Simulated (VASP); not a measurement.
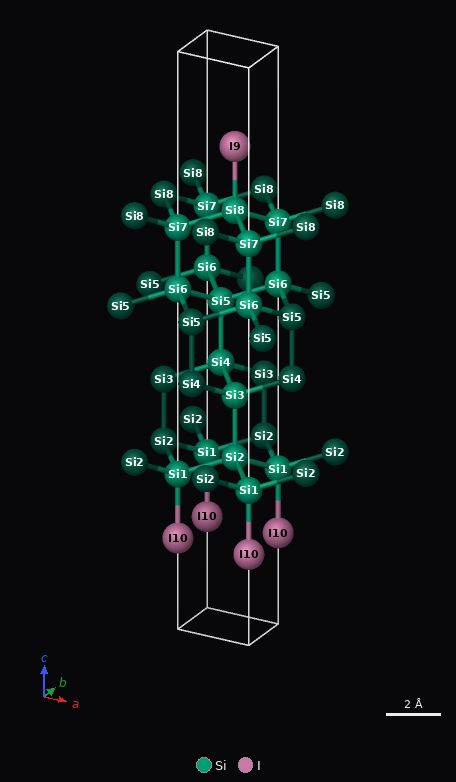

The input geometry (ball-and-stick view of the cell of the calculation, with the vacuum cut short, seen slightly off an axis; neighbours outside the cell are drawn fainter; atoms are numbered from 1 in the order of the input). Near neighbours in the crystal (not all of them lie inside the picture): Si has 1 I at 2.46 Å and 3 Si at 2.37 Å; Si has 4 Si at 2.37 Å; I has 1 Si at 2.46 Å.

**Geometry relaxation, with input and output: Si4I (part 1 of 3)**

- system: Si4I (slab, 10 atoms in the cell)
- method: Kohn-Sham DFT of a periodic cell, PBE, VASP PAW PBE potentials, recommended, no spin polarisation (VASP 6.6.1)

## INCAR
```
PREC = Accurate
ENCUT = 520
EDIFF = 1E-6
ISMEAR = 0
SIGMA = 0.03
LREAL = F
LASPH = T
NELM = 120
ALGO = Normal
ISIF = 2
LWAVE = F
LCHARG = F
LDIPOL = T
IDIPOL = 3
DIPOL = 0.5 0.5 0.500
GGA = PE
IBRION = 2
NSW = 90
EDIFFG = -0.01
KPAR = 4
```

## KPOINTS
```
Automatic mesh
0
Gamma
  8 8 1
```

## POSCAR
```
Si4I
1.0
    3.8668983000      0.0000000000      0.0000000000
   -1.9334491000      3.3488322000      0.0000000000
    0.0000000000      0.0000000000     37.1812019600
Si I
8 2
Direct
    0.0000000000      0.0000000000      0.3620108900
    0.6666670000      0.3333330000      0.3832401900
    0.6666670000      0.3333330000      0.4469281000
    0.3333330000      0.6666670000      0.4681574000
    0.3333330000      0.6666670000      0.5318453000
    0.0000000000      0.0000000000      0.5530746100
    0.0000000000      0.0000000000      0.6167598100
    0.6666670000      0.3333330000      0.6379891100
    0.6666670000      0.3333330000      0.7041515800
    0.0000000000      0.0000000000      0.2958484200
```

Machine: 4 threads of Intel Xeon @ 2.90GHz (Ice Lake), 64 GiB of memory available, shared host.

Run as:
```bash
cat potpaw_PBE.64/Si/POTCAR potpaw_PBE.64/I/POTCAR > POTCAR
mpirun -np 4 vasp_std > vasp.out
```

## OSZICAR
```
N       E                     dE             d eps       ncg     rms          rms(c)
DAV:   1     0.264624365197E+03    0.26462E+03   -0.15689E+04   588   0.119E+03
DAV:   2    -0.197495452637E+02   -0.28437E+03   -0.27740E+03   804   0.202E+02
DAV:   3    -0.463858821177E+02   -0.26636E+02   -0.26101E+02   729   0.633E+01
DAV:   4    -0.475490337958E+02   -0.11632E+01   -0.11492E+01   881   0.148E+01
DAV:   5    -0.475763806518E+02   -0.27347E-01   -0.27288E-01   872   0.245E+00    0.122E+01
DAV:   6    -0.469851797922E+02    0.59120E+00   -0.60714E-01   801   0.428E+00    0.690E+00
DAV:   7    -0.467591628563E+02    0.22602E+00   -0.85526E-01   691   0.373E+00    0.143E+00
DAV:   8    -0.467652199254E+02   -0.60571E-02   -0.50456E-02   832   0.105E+00    0.677E-01
DAV:   9    -0.467637423561E+02    0.14776E-02   -0.48745E-03   691   0.316E-01    0.425E-01
DAV:  10    -0.467632758818E+02    0.46647E-03   -0.43966E-03   676   0.285E-01    0.927E-02
DAV:  11    -0.467632238161E+02    0.52066E-04   -0.57076E-04   760   0.110E-01    0.991E-02
DAV:  12    -0.467631958167E+02    0.27999E-04   -0.15771E-04   737   0.628E-02    0.359E-02
DAV:  13    -0.467632408982E+02   -0.45082E-04   -0.99293E-05   678   0.432E-02    0.243E-02
DAV:  14    -0.467634670918E+02   -0.22619E-03   -0.46771E-05   671   0.312E-02    0.103E-02
DAV:  15    -0.467636252500E+02   -0.15816E-03   -0.19436E-05   699   0.188E-02    0.101E-02
DAV:  16    -0.467637444688E+02   -0.11922E-03   -0.35854E-06   607   0.123E-02    0.453E-03
DAV:  17    -0.467638785148E+02   -0.13405E-03   -0.15745E-05   658   0.149E-02    0.480E-03
DAV:  18    -0.467639078626E+02   -0.29348E-04   -0.13343E-06   569   0.518E-03    0.213E-03
DAV:  19    -0.467639506008E+02   -0.42738E-04   -0.11735E-06   543   0.478E-03    0.323E-03
DAV:  20    -0.467639684600E+02   -0.17859E-04   -0.49210E-07   500   0.257E-03    0.226E-03
DAV:  21    -0.467639766259E+02   -0.81659E-05   -0.20834E-07   474   0.156E-03    0.412E-04
DAV:  22    -0.467639792703E+02   -0.26444E-05   -0.76774E-08   437   0.926E-04    0.338E-04
DAV:  23    -0.467639806865E+02   -0.14161E-05   -0.37793E-08   443   0.585E-04    0.202E-04
DAV:  24    -0.467639809411E+02   -0.25460E-06   -0.46925E-09   375   0.304E-04
   1 F= -.46763981E+02 E0= -.46763981E+02  d E =-.467640E+02
       N       E                     dE             d eps       ncg     rms          rms(c)
DAV:   1    -0.467662685193E+02   -0.22878E-02   -0.49984E-02   580   0.107E+00    0.282E-01
DAV:   2    -0.467662809593E+02   -0.12440E-04   -0.36083E-03   736   0.305E-01    0.814E-02
DAV:   3    -0.467662944809E+02   -0.13522E-04   -0.49683E-04   787   0.961E-02    0.385E-02
DAV:   4    -0.467662872458E+02    0.72350E-05   -0.20934E-05   832   0.231E-02    0.288E-02
DAV:   5    -0.467662806116E+02    0.66342E-05   -0.17197E-05   704   0.211E-02    0.815E-03
DAV:   6    -0.467662815160E+02   -0.90443E-06   -0.50747E-06   760   0.108E-02
   2 F= -.46766282E+02 E0= -.46766282E+02  d E =-.230057E-02
       N       E                     dE             d eps       ncg     rms          rms(c)
DAV:   1    -0.467662866788E+02   -0.60672E-05   -0.84085E-05   630   0.440E-02    0.107E-02
DAV:   2    -0.467662875963E+02   -0.91759E-06   -0.56624E-06   699   0.122E-02
   3 F= -.46766288E+02 E0= -.46766288E+02  d E =-.230666E-02
       N       E                     dE             d eps       ncg     rms          rms(c)
DAV:   1    -0.467666155246E+02   -0.32885E-03   -0.12646E-02   580   0.446E-01    0.808E-02
DAV:   2    -0.467666795060E+02   -0.63981E-04   -0.77445E-04   736   0.122E-01    0.269E-02
DAV:   3    -0.467666787598E+02    0.74622E-06   -0.36900E-05   737   0.307E-02    0.179E-02
DAV:   4    -0.467666787140E+02    0.45800E-07   -0.50978E-06   659   0.103E-02
   4 F= -.46766679E+02 E0= -.46766679E+02  d E =-.391118E-03
       N       E                     dE             d eps       ncg     rms          rms(c)
DAV:   1    -0.467667503907E+02   -0.71631E-04   -0.19895E-02   580   0.560E-01    0.103E-01
DAV:   2    -0.467668491992E+02   -0.98809E-04   -0.12204E-03   744   0.154E-01    0.352E-02
DAV:   3    -0.467668474798E+02    0.17195E-05   -0.58882E-05   724   0.388E-02    0.226E-02
DAV:   4    -0.467668470822E+02    0.39757E-06   -0.86322E-06   760   0.133E-02
   5 F= -.46766847E+02 E0= -.46766847E+02  d E =-.559486E-03
       N       E                     dE             d eps       ncg     rms          rms(c)
DAV:   1    -0.467669055947E+02   -0.58115E-04   -0.27210E-03   595   0.222E-01    0.239E-02
DAV:   2    -0.467669178320E+02   -0.12237E-04   -0.15933E-04   768   0.626E-02    0.938E-03
DAV:   3    -0.467669174302E+02    0.40178E-06   -0.96526E-06   784   0.156E-02
   6 F= -.46766917E+02 E0= -.46766917E+02  d E =-.703480E-04
       N       E                     dE             d eps       ncg     rms          rms(c)
DAV:   1    -0.467669205009E+02   -0.26689E-05   -0.26365E-04   600   0.695E-02    0.911E-03
DAV:   2    -0.467669218624E+02   -0.13615E-05   -0.14562E-05   776   0.193E-02    0.528E-03
DAV:   3    -0.467669220141E+02   -0.15168E-06   -0.92938E-07   408   0.532E-03
   7 F= -.46766922E+02 E0= -.46766922E+02  d E =-.749319E-04
       N       E                     dE             d eps       ncg     rms          rms(c)
DAV:   1    -0.467669592985E+02   -0.37436E-04   -0.12199E-03   590   0.150E-01    0.154E-02
DAV:   2    -0.467669659522E+02   -0.66537E-05   -0.70393E-05   724   0.398E-02    0.790E-03
DAV:   3    -0.467669656132E+02    0.33893E-06   -0.17207E-06   515   0.910E-03
   8 F= -.46766966E+02 E0= -.46766966E+02  d E =-.435992E-04
       N       E                     dE             d eps       ncg     rms          rms(c)
DAV:   1    -0.467669858655E+02   -0.19913E-04   -0.10964E-02   590   0.449E-01    0.466E-02
DAV:   2    -0.467670421265E+02   -0.56261E-04   -0.62258E-04   724   0.119E-01    0.239E-02
DAV:   3    -0.467670386838E+02    0.34427E-05   -0.17678E-05   822   0.268E-02    0.207E-02
DAV:   4    -0.467670384320E+02    0.25179E-06   -0.77893E-06   670   0.123E-02
   9 F= -.46767038E+02 E0= -.46767038E+02  d E =-.116418E-03
       N       E                     dE             d eps       ncg     rms          rms(c)
DAV:   1    -0.467670664789E+02   -0.27795E-04   -0.68799E-04   590   0.108E-01    0.184E-02
DAV:   2    -0.467670703635E+02   -0.38846E-05   -0.40613E-05   792   0.277E-02    0.480E-03
DAV:   3    -0.467670702493E+02    0.11418E-06   -0.10963E-06   416   0.712E-03
  10 F= -.46767070E+02 E0= -.46767070E+02  d E =-.318174E-04
       N       E                     dE             d eps       ncg     rms          rms(c)
DAV:   1    -0.467670991309E+02   -0.28767E-04   -0.64171E-03   590   0.329E-01    0.471E-02
DAV:   2    -0.467671335672E+02   -0.34436E-04   -0.37090E-04   747   0.847E-02    0.171E-02
DAV:   3    -0.467671322072E+02    0.13600E-05   -0.91799E-06   791   0.189E-02    0.146E-02
DAV:   4    -0.467671325568E+02   -0.34958E-06   -0.40167E-06   592   0.887E-03
  11 F= -.46767133E+02 E0= -.46767133E+02  d E =-.941248E-04
```

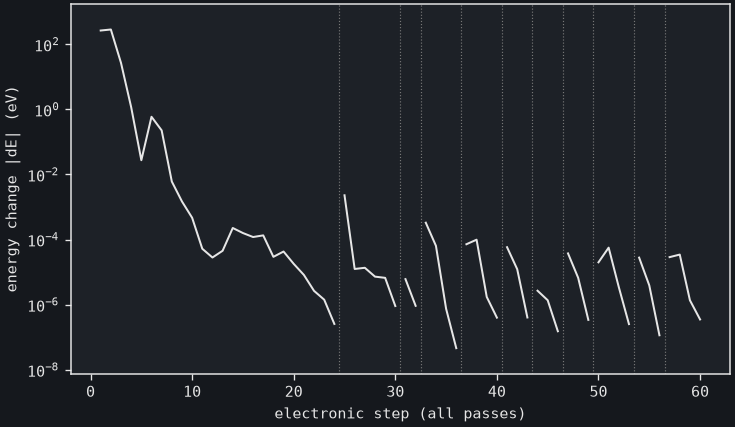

Convergence of the self-consistent field: energy change |dE| against the electronic step. Each stretch between dotted lines is the SCF of one geometry step of a relaxation. The 11 ionic steps take 2 to 24 electronic steps each. The density is held fixed in the first few steps, and dE rises again when its update begins.

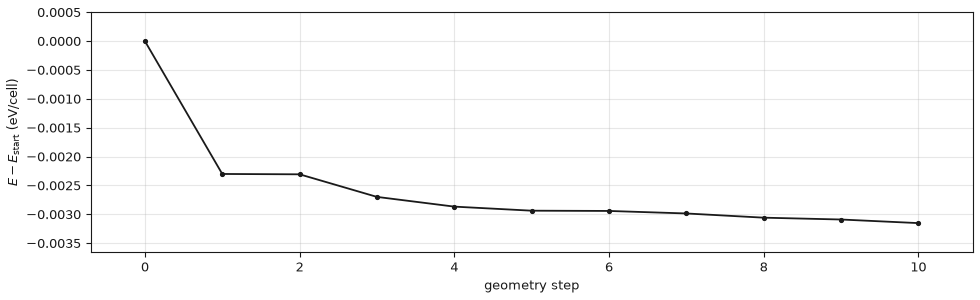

Progress of the relaxation, step by step (steps are counted from 0).

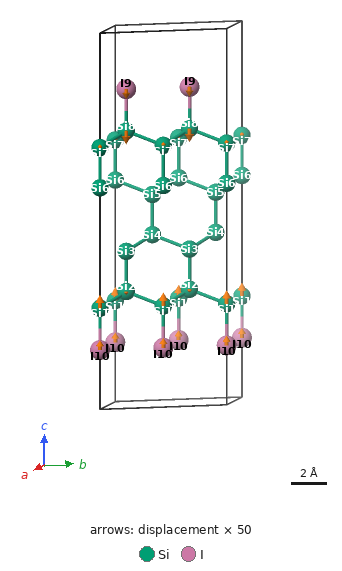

The starting structure with the displacements as orange arrows, magnified 50 times (ball-and-stick view of the 1 × 2 repeat of the cell, with the vacuum cut short, seen slightly off an axis). Over 10 geometry steps the energy falls by 3.2 meV per cell of the calculation. The largest force component goes from 0.17 to 0.0043 eV/Å. The largest moves, 0.016 Å, are those of Si1 and Si8. By element the largest moves are Si 0.016 Å, I 0.012 Å. The cell stays as it was. Among the contacts that change: Si1–Si2 2.368 → 2.361 Å, Si1–I10 2.460 → 2.464 Å. (Atoms are counted from 1 in the order of the input.)

## Parts of OUTCAR
```
PREC = Accurate
   ENCUT = 520
   EDIFF = 1E-6
   ISMEAR = 0
   LREAL = F
   LASPH = T
   NELM = 120
   ISIF = 2
   GGA = PE
   IBRION = 2
   NSW = 90
   EDIFFG = -0.01

 ion  position               nearest neighbor table
   1  0.000  0.000  0.362-   2 2.37   2 2.37   2 2.37  10 2.46
   2  0.667  0.333  0.383-   1 2.37   1 2.37   1 2.37   3 2.37
   3  0.667  0.333  0.447-   4 2.37   4 2.37   4 2.37   2 2.37
   4  0.333  0.667  0.468-   3 2.37   3 2.37   3 2.37   5 2.37
   5  0.333  0.667  0.532-   6 2.37   6 2.37   6 2.37   4 2.37
   6  0.000  0.000  0.553-   7 2.37   5 2.37   5 2.37   5 2.37
   7  0.000  0.000  0.617-   6 2.37   8 2.37   8 2.37   8 2.37
   8  0.667  0.333  0.638-   7 2.37   7 2.37   7 2.37   9 2.46
   9  0.667  0.333  0.704-   8 2.46
  10  0.000  0.000  0.296-   1 2.46

  LATTYP: Found a hexagonal cell.
 ALAT       =     3.8668983000
 C/A-ratio  =     9.6152520898

  Lattice vectors:

 A1 = (   3.8668983000,   0.0000000000,   0.0000000000)
 A2 = (  -1.9334491000,   3.3488322000,   0.0000000000)
 A3 = (   0.0000000000,   0.0000000000,  37.1812019600)

Analysis of symmetry for initial positions (statically):
=====================================================================
 Subroutine PRICEL returns:
 Original cell was already a primitive cell.

 Routine SETGRP: Setting up the symmetry group for a
 hexagonal supercell.

 Subroutine GETGRP returns: Found 12 space group operations
 (whereof  6 operations were pure point group operations)
 out of a pool of 24 trial point group operations.

The static configuration has the point symmetry C_3v.
 The point group associated with its full space group is D_3d.

Analysis of symmetry for dynamics (positions and initial velocities):
=====================================================================
 Subroutine PRICEL returns:
 Original cell was already a primitive cell.

 Routine SETGRP: Setting up the symmetry group for a
 hexagonal supercell.

 Subroutine GETGRP returns: Found 12 space group operations
 (whereof  6 operations were pure point group operations)
 out of a pool of 24 trial point group operations.

The dynamic configuration has the point symmetry C_3v.
 The point group associated with its full space group is D_3d.

 Subroutine INISYM returns: Found 12 space group operations
 (whereof  6 operations are pure point group operations),
 and found     1 'primitive' translations

----------------------------------------------------------------------------------------

                                     Primitive cell

  volume of cell :     481.4815

  direct lattice vectors                    reciprocal lattice vectors
     3.866898300  0.000000000  0.000000000     0.258605198  0.149305775  0.000000000
    -1.933449100  3.348832200  0.000000000     0.000000000  0.298611558  0.000000000
     0.000000000  0.000000000 37.181201960     0.000000000  0.000000000  0.026895311

  length of vectors
     3.866898300  3.866898308 37.181201960     0.298611558  0.298611558  0.026895311

  position of ions in fractional coordinates (direct lattice)
     0.000000000  0.000000000  0.362010890
     0.666667000  0.333333000  0.383240190
     0.666667000  0.333333000  0.446928100
     0.333333000  0.666667000  0.468157400
     0.333333000  0.666667000  0.531845300
     0.000000000  0.000000000  0.553074610
     0.000000000  0.000000000  0.616759810
     0.666667000  0.333333000  0.637989110
     0.666667000  0.333333000  0.704151580
     0.000000000  0.000000000  0.295848420

  ion indices of the primitive-cell ions
   primitive index   ion index
                 1           1
                 2           2
                 3           3
                 4           4
                 5           5
                 6           6
                 7           7
                 8           8
                 9           9
                10          10

----------------------------------------------------------------------------------------

 KPOINTS: Automatic mesh

Automatic generation of k-mesh.
 Grid dimensions read from file:
 generate k-points for:    8    8    1

 Generating k-lattice:

  Cartesian coordinates                     Fractional coordinates (reciprocal lattice)
     0.032325650  0.018663222  0.000000000     0.125000000  0.000000000  0.000000000
     0.000000000  0.037326445  0.000000000     0.000000000  0.125000000  0.000000000
     0.000000000  0.000000000  0.026895311     0.000000000  0.000000000  1.000000000

  Length of vectors
     0.037326445  0.037326445  0.026895311

  Shift w.r.t. Gamma in fractional coordinates (k-lattice)
     0.000000000  0.000000000  0.000000000

 Subroutine IBZKPT returns following result:
 ===========================================

 Found     10 irreducible k-points:

 Following reciprocal coordinates:
            Coordinates               Weight
  0.000000  0.000000  0.000000      1.000000
  0.125000 -0.000000  0.000000      6.000000
  0.250000 -0.000000  0.000000      6.000000
  0.375000 -0.000000  0.000000      6.000000
  0.500000 -0.000000  0.000000      3.000000
  0.125000  0.125000  0.000000      6.000000
  0.250000  0.125000  0.000000     12.000000
  0.375000  0.125000  0.000000     12.000000
  0.250000  0.250000  0.000000      6.000000
  0.375000  0.250000  0.000000      6.000000
```

Cost: the PBE relaxation behind this (10 atoms in its input) needed 9.6 min on 4 MPI ranks of Intel Xeon Platinum 8375C (Ice Lake). The machine was shared, so the time is rough.
